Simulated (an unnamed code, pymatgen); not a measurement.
# Indexing a powder pattern

Radiation: neutrons of λ = 1.1545 Å. One phase. Its formula is Cr3SnP. Its calculated density is 6.91 g/cm³.

Simulated with pymatgen: kinematic powder neutron diffraction, constant wavelength, bound coherent scattering lengths of natural elements, Lorentz factor 1/(sin² θ cos θ), nuclear scattering alone; isotropic B of 0.58 Å² (Sn), 1 Å² (Cr) and 1.05 Å² (P). Listed are the 25 strongest lines between 2° and 115°.

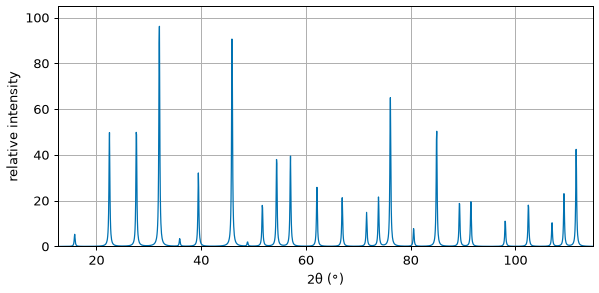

```csv
2θ (°),I
15.847,5.3
22.483,50.2
27.627,53.1
32.007,100.0
35.906,3.4
39.469,32.2
45.896,94.3
48.856,1.9
51.687,18.7
54.412,39.9
57.047,39.7
62.100,25.9
66.926,21.3
71.584,14.8
73.864,21.6
76.119,65.2
80.567,7.9
84.958,52.4
89.319,20.0
91.497,19.6
98.056,11.6
102.483,19.0
106.987,10.4
109.278,23.1
111.602,42.5
```

**Task.** Index the lines, give the cell and say what the absences tell of the space group.

Take 1/d² = (2 sin θ/λ)² for each line. The values are whole multiples N of one number, 0.057027 Å⁻², so the metric is cubic with N = h² + k² + l².

| 2θ (°) | 1/d² (Å⁻²) | N | hkl | a = d√N (Å) |
| --- | --- | --- | --- | --- |
| 15.847 | 0.05703 | 1 | 100 | 4.1875 |
| 22.483 | 0.11405 | 2 | 110 | 4.1876 |
| 27.627 | 0.17108 | 3 | 111 | 4.1875 |
| 32.007 | 0.22810 | 4 | 200 | 4.1876 |
| 35.906 | 0.28513 | 5 | 210 | 4.1876 |
| 39.469 | 0.34217 | 6 | 211 | 4.1875 |
| 45.896 | 0.45621 | 8 | 220 | 4.1876 |
| 48.856 | 0.51325 | 9 | 221, 300 | 4.1875 |
| 51.687 | 0.57026 | 10 | 310 | 4.1876 |
| 54.412 | 0.62729 | 11 | 311 | 4.1876 |
| 57.047 | 0.68431 | 12 | 222 | 4.1876 |
| 62.100 | 0.79838 | 14 | 321 | 4.1875 |
| 66.926 | 0.91244 | 16 | 400 | 4.1875 |
| 71.584 | 1.02649 | 18 | 411, 330 | 4.1875 |
| 73.864 | 1.08350 | 19 | 331 | 4.1876 |
| 76.119 | 1.14054 | 20 | 420 | 4.1876 |
| 80.567 | 1.25459 | 22 | 332 | 4.1875 |
| 84.958 | 1.36865 | 24 | 422 | 4.1875 |

(The table shows the first 18 lines; the rest index alike.) Cell: a = 4.1876 Å; volume 73.4 Å³.

In the true structure no condition holds for general hkl: the lattice is primitive. The space group sets no further condition on zones or rows. Absences alone leave P23, Pm-3, P432, P-43m and Pm-3m; intensities must choose among them.

Z = ρV/(1.6605 M) = 6.91 × 73.4/(1.6605 × 305.67) = 1.00, so Z = 1.

The pattern was computed from this structure, Cr3SnP, Pm-3m (no. 221):

```
site  atom    x    y    z
  1a    Sn    0    0    0
  3c    Cr  1/2  1/2    0
  1b     P  1/2  1/2  1/2
```

A made-up structure: cell and coordinates come from a PBEsol relaxation of a made-up starting structure.

Measured cost of the runs behind these results (Cr3SnP), all on 4 threads of Arm Neoverse V1, shared host:

| program | run | level | atoms | k-mesh | cutoff | wall time |
| --- | --- | --- | --- | --- | --- | --- |
| pymatgen | neutron powder pattern | – | – | – | – | 1.6 s |
| unnamed code | cell relaxation | PBEsol, spin-polarised | 5 | 7×7×7 | 420 eV | 17 s |

[Logs are printed without paths, hosts, clocks, repeated set-up lines and the standing remarks that a program may print on its own settings, such as how far it seeks lower states.]

[A formula made up here can match a known compound.]
